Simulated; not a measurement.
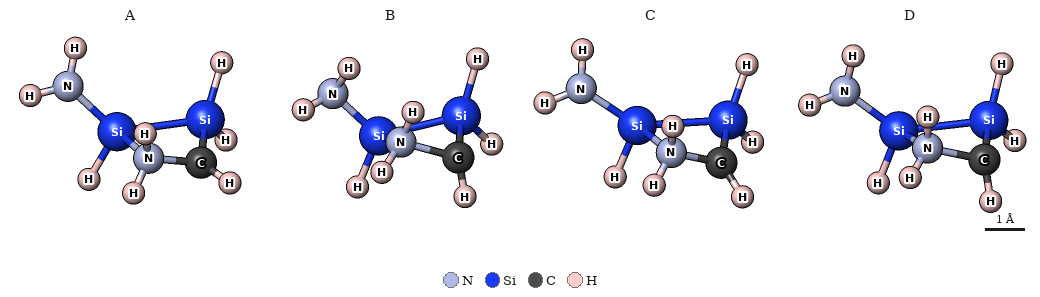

4 geometries from one relaxation of CH8N2Si2, in shuffled order. The picture is a ball-and-stick view, seen at a tilt.

The run was meant to prepare an end point of a later path (hydrogen shift) calculation, from a guessed geometry; whether the relaxed structure still is that end point isn't judged here.

Theory: RKS PBE0-D4/6-31G. (no spin polarisation; force threshold 0.02 eV/Å; at most 50 steps)

Q: Order the frames from highest to lowest energy.

A: B, D, C, A. They are steps 0, 3, 8, 16, at +321.3 kJ/mol, +46.9 kJ/mol, +6.62 kJ/mol relative to the last. Over 15 accepted moves (16 points after the start) the energy falls by 321.3 kJ/mol. The largest force component goes from 6.9 to 0.018 eV/Å. The line search rejected the trial step at point 6 of the run, counted from 0. An H atom moves most after the best rigid fit: 0.90 Å. Largest moves by element: H 0.90 Å, N 0.51 Å, C 0.23 Å, Si 0.19 Å. Among the contacts that change: N–Si 1.695 → 1.968 Å, C–Si 1.978 → 1.824 Å, Si–Si 2.228 → 2.345 Å, N–Si 1.649 → 1.755 Å. Bond angles that change, for instance: C–N–H 89.6° → 116.9°, N–C–Si 91.5° → 109.8°, Si–C–H 115.2° → 132.3°.

The PBE0-D4/6-31G relaxation behind this (13 atoms in its input) took 49 s of wall time on one thread of Intel Xeon 6975P-C (Granite Rapids), with a peak memory of 0.19 GiB. Command: `dft run input.yaml --threads 1 --pin off --max-ram 2048MiB --backend cpu --events-out ev --progress --plain --runs-dir out`. The host was shared, and the program was a development build.
